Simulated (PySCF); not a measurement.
# C₄H₇Cl: runs on many settings, part 2 of 2

PySCF 2.14.0. Atoms count from 0. Earlier steps stand in the parts before.

### Step 6. Indirect couplings: HSE06/pcSseg-0 in acetonitrile

What the job is given:

```
{"job": {"kind": "j", "xc": "HSE06", "basis": "pcSseg-0", "solvent": "acetonitrile"}, "charge": 0, "multiplicity": 1}
C      1.593576    -0.230662    -0.447503
C      0.538392     0.810131    -0.267125
C     -0.709570     0.614917     0.130700
C     -1.397577    -0.654910     0.499081
Cl    -1.761736     2.003995     0.264937
H      1.945015    -0.219266    -1.478651
H      1.238626    -1.228187    -0.211231
H      2.445215    -0.001791     0.192197
H      0.858008     1.818480    -0.493095
H     -2.258680    -0.811322    -0.149493
H     -1.760287    -0.596275     1.524594
H     -0.729783    -1.505796     0.409562
```

Level: HSE06/pcSseg-0 indirect spin-spin coupling, non-relativistic, IEF-PCM acetonitrile.

The log of the run:

```text
coarse grid: 10312 points
cycle   1  E = -615.5817737592  dE =  3.580e-01  |g| = 3.111e-01  |ddm| = 3.429e+00
cycle   2  E = -615.5621765342  dE =  1.960e-02  |g| = 4.236e-01  |ddm| = 8.583e-01
cycle   3  E = -615.6062718263  dE = -4.410e-02  |g| = 7.335e-02  |ddm| = 4.890e-01
cycle   4  E = -615.6075921256  dE = -1.320e-03  |g| = 2.054e-02  |ddm| = 1.043e-01
cycle   5  E = -615.6076959801  dE = -1.039e-04  |g| = 4.463e-03  |ddm| = 2.620e-02
cycle   6  E = -615.6077007843  dE = -4.804e-06  |g| = 3.106e-04  |ddm| = 6.503e-03
final grid: 94184 points
cycle   7  E = -615.6390045550  dE = -1.633e-05  |g| = 3.685e-03  |ddm| = 2.212e-02
cycle   8  E = -615.6390032933  dE =  1.262e-06  |g| = 4.074e-03  |ddm| = 8.985e-03
cycle   9  E = -615.6390077977  dE = -4.504e-06  |g| = 2.501e-04  |ddm| = 5.150e-03
cycle  10  E = -615.6390077975  dE =  1.198e-10  |g| = 1.359e-04  |ddm| = 5.151e-04
cycle  11  E = -615.6390078020  dE = -4.488e-09  |g| = 3.996e-05  |ddm| = 1.814e-04
cycle  12  E = -615.6390078024  dE = -3.944e-10  |g| = 5.969e-06  |ddm| = 4.817e-05
converged SCF energy = -615.6390078024

Indirect spin-spin couplings (Hz)
  i      j    bonds     total        FC       PSO       DSO        SD
  0 C    1 C    1     91.523    92.462    -1.143     0.203         -
  0 C    2 C    2     -0.711    -0.593    -0.105    -0.013         -
  0 C    3 C    3      5.209     5.344    -0.136     0.000         -
  0 C    5 H    1    137.286   134.993     1.583     0.710         -
  0 C    6 H    1    135.484   133.219     1.515     0.750         -
  0 C    7 H    1    137.282   134.989     1.583     0.710         -
  0 C    8 H    2     -2.352    -2.193     0.085    -0.244         -
  0 C    9 H    4     -1.615    -1.472     0.066    -0.208         -
  0 C   10 H    4     -1.614    -1.471     0.066    -0.208         -
  0 C   11 H    4      0.474     0.343    -0.104     0.235         -
  1 C    2 C    1    192.591   201.324    -9.001     0.268         -
  1 C    3 C    2      0.401     0.809    -0.373    -0.034         -
  1 C    5 H    2    -14.355   -14.331     0.077    -0.102         -
  1 C    6 H    2     -8.669    -8.333    -0.195    -0.141         -
  1 C    7 H    2    -14.342   -14.316     0.077    -0.102         -
  1 C    8 H    1    174.413   172.685     0.692     1.036         -
  1 C    9 H    3      9.176     9.439     0.076    -0.339         -
  1 C   10 H    3      9.177     9.440     0.076    -0.340         -
  1 C   11 H    3      2.822     3.175    -0.384     0.030         -
  2 C    3 C    1    103.228   104.474    -1.505     0.259         -
  2 C    5 H    3     12.904    13.126     0.052    -0.274         -
  2 C    6 H    3      6.259     6.412    -0.277     0.123         -
  2 C    7 H    3     12.890    13.112     0.053    -0.275         -
  2 C    8 H    2    -14.764   -13.099    -1.450    -0.215         -
  2 C    9 H    2    -17.092   -17.074    -0.057     0.039         -
  2 C   10 H    2    -17.087   -17.068    -0.057     0.038         -
  2 C   11 H    2     -3.645    -3.517    -0.135     0.006         -
  3 C    5 H    4     -1.956    -1.818     0.067    -0.204         -
  3 C    7 H    4     -1.951    -1.813     0.067    -0.205         -
  3 C    8 H    3      6.598     6.948     0.128    -0.478         -
  3 C    9 H    1    139.006   136.688     1.495     0.822         -
  3 C   10 H    1    139.018   136.700     1.495     0.822         -
  3 C   11 H    1    137.141   134.865     1.459     0.816         -
  5 H    6 H    2    -13.785   -12.445     1.093    -2.433         -
  5 H    7 H    2    -17.568   -16.319     1.193    -2.443         -
  5 H    8 H    3      3.482     3.745     0.217    -0.480         -
  5 H    9 H    5      1.877     2.349     0.293    -0.765         -
  5 H   10 H    5      1.980     2.755     0.554    -1.330         -
  5 H   11 H    5     -0.166     0.094     0.148    -0.408         -
  6 H    7 H    2    -13.789   -12.450     1.092    -2.432         -
  6 H    8 H    3      6.782     8.423     1.102    -2.743         -
  6 H   11 H    5      1.711    -0.242    -1.292     3.244         -
  7 H    8 H    3      3.494     3.756     0.216    -0.478         -
  7 H    9 H    5      1.978     2.754     0.555    -1.330         -
  7 H   10 H    5      1.866     2.340     0.295    -0.768         -
  7 H   11 H    5     -0.168     0.093     0.150    -0.412         -
  8 H    9 H    4     -3.202    -2.192     0.646    -1.657         -
  8 H   10 H    4     -3.200    -2.189     0.647    -1.658         -
  8 H   11 H    4     -1.154    -0.086     0.649    -1.717         -
  9 H   10 H    2    -16.864   -15.929     1.183    -2.118         -
  9 H   11 H    2    -13.967   -12.800     1.080    -2.247         -
 10 H   11 H    2    -13.965   -12.797     1.080    -2.248         -
```

Run time: 11 s. Hardware: 1 thread of Arm Neoverse N1, shared host; peak memory 0.45 GiB.

The basis is not made for couplings: without tight functions at the nuclei these values are rough.

This run: J(C1,C2) 192.6 Hz, J(C1,H8) 174.4 Hz, J(C3,H9) 138.4 Hz (means over like pairs).

### Step 7. Run by run: electronic excitations

Excitations and ground-state properties, with basis size and wall time:

| run | lowest singlet (eV) | brightest (eV) | f | gap (eV) | α (Å³) | μ (D) | functions | time |
| --- | --- | --- | --- | --- | --- | --- | --- | --- |
| PBE0/def2-SVPD | 6.23 | 6.70 | 0.360 | 7.21 | 9.63 | 2.14 | 163 | 28 s |
| HF/def2-SVPD | 7.05 | 7.25 | 0.529 | 12.10 | 9.18 | 2.30 | 163 | 10 s |

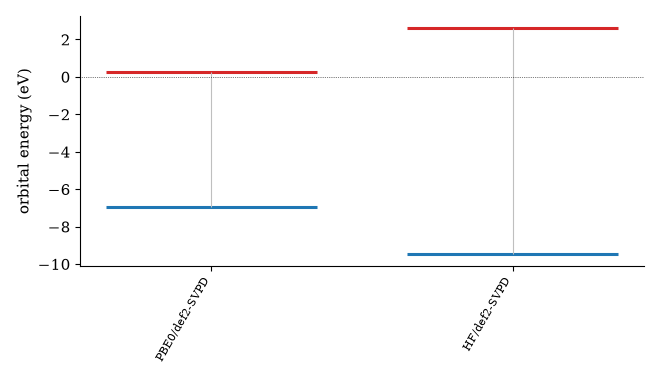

HOMO (blue) and LUMO (red) run by run.

### Step 8. Run by run: spin-spin couplings

Couplings (Hz), each a mean over the pairs like the one named, with basis size and wall time:

| run | C1–H8 | C3–H9 | C0–H5 | C1–C2 | C2–C3 | C0–C1 | H5–H6 | functions | time |
| --- | --- | --- | --- | --- | --- | --- | --- | --- | --- |
| wB97X-D/3-21G | 110.7 | 96.2 | 94.5 | 66.7 | 39.8 | 35.7 | -13.0 | 63 | 11 s |
| HSE06/pcSseg-0 in acetonitrile | 174.4 | 138.4 | 136.7 | 192.6 | 103.2 | 91.5 | -15.0 | 63 | 11 s |

### Step 9. Summary of results

This closing draws on all 2 parts.

```
                                                              quantity                         value
                                13C shifts against TMS (PBE0/pcSseg-1)  141.4, 130.2, 22.1, 17.7 ppm
1H shifts against TMS (PBE0/pcSseg-1, means over atoms taken as alike)          5.84, 2.05, 1.85 ppm
                               35Cl shifts against HCl (PBE0/pcSseg-1)                       268 ppm
                                       lowest singlet (PBE0/def2-SVPD)   6.23 eV (199 nm), f = 0.000
                              brightest single state of those computed   state 3, 6.70 eV, f = 0.360
                                                        lowest triplet                       4.19 eV
                         largest coupling of the table (wB97X-D/3-21G)       1J(C,H) C1–H8, 110.7 Hz
                                           range of the lowest singlet               6.23 to 7.05 eV
                               range of J(C1,H8), mean over like pairs             110.7 to 174.4 Hz
```

Single values in the summary come from the first run of each kind that ended normally (PBE0/pcSseg-1; PBE0/def2-SVPD; wB97X-D/3-21G), which need not be the best level. H8 (hydrogen on an alkene CH) lies farthest downfield among hydrogen, at 5.84 ppm; attached to an sp2 carbon and in the plane of the double bond. At PBE0/pcSseg-1: The largest span, 509 ppm, is at Cl4, where the paramagnetic term is -465 ppm. The first singlet state (HOMO→LUMO+1 0.59, HOMO→LUMO+2 0.36) lies at 6.23 eV and is dark; of the 6 states computed, the strongest absorption comes from state 3 at 6.70 eV. The lowest triplet lies 2.04 eV below the lowest singlet (triplets in Tamm-Dancoff, singlets in full TDDFT). Of the pairs tabulated at wB97X-D/3-21G, C1–H8 couples most strongly (110.7 Hz; Fermi contact 109.2 Hz). The lowest singlet runs from 6.23 eV (PBE0/def2-SVPD) to 7.05 eV (HF/def2-SVPD), while the orbital gap spans 7.21 to 12.10 eV: the excitation energy moves far less from run to run than the orbital gap does. The lowest state need not be the same one in every run. The coupling C1–H8, as a mean over pairs of its kind, runs from 110.7 Hz (wB97X-D/3-21G) to 174.4 Hz (HSE06/pcSseg-0 in acetonitrile). Couplings from bases without tight functions are rough.
